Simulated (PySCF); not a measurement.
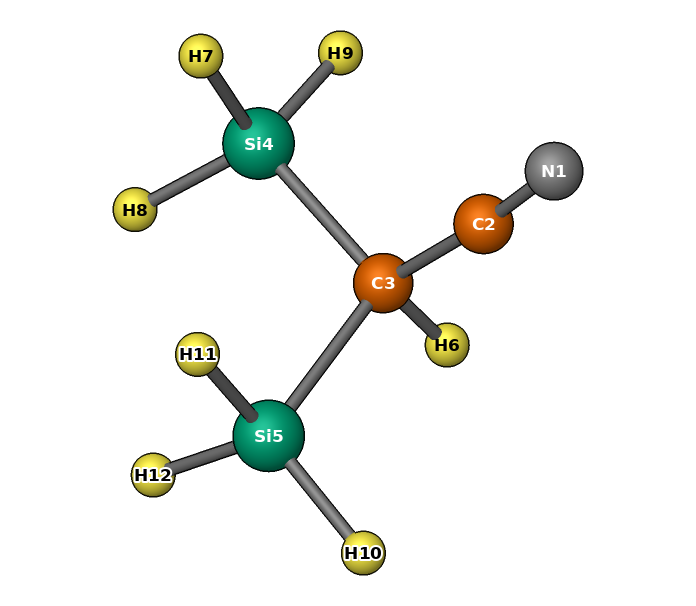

The questions are on isotropic NMR shieldings of the H atoms. Geometry: a frame of a GFN2-xTB molecular-dynamics simulation, not a minimum. Method: GIAO PBE0/pcSseg-1 NMR shielding, non-relativistic, gas phase (PySCF 2.14.0).

> Which H atom is the most shielded (lowest chemical shift)?

H6 (29.59 ppm).

> Which H atom is the least shielded (highest chemical shift)?

H10 (27.12 ppm).

> How wide is the range of H shifts?

2.47 ppm.

Give the isotropic NMR shieldings of the H atoms atom by atom.

```tsv
atom	σ (ppm)
H6	29.59
H7	27.15
H8	27.89
H9	28.02
H10	27.12
H11	27.74
H12	27.44
```

The PBE0/pcSseg-1 NMR shielding run behind this (12 atoms in its input) took 28 s of wall time on one thread (processor not recorded).
